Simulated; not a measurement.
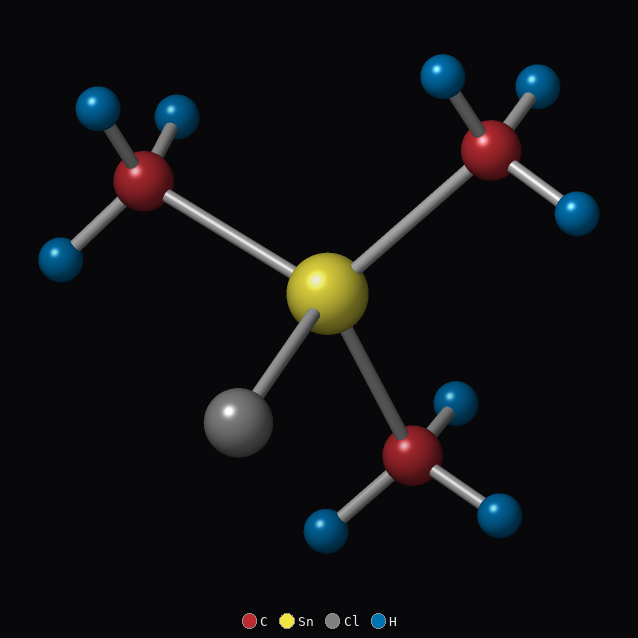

Source: calculation with the program.

A ball-and-stick model of a molecule.

What does the picture show?

The molecule is C3H9ClSn. SMILES: `[CH3][Sn]([CH3])([CH3])[Cl]`. The point group is C3v. Coordination: 3 C tetrahedral; 1 Sn tetrahedral.

Time and hardware: the run behind this (14 atoms in its input) took 24 s of wall time on 2 threads of AMD EPYC 7R13. The host was shared, so the time is rough. The program was a development build.
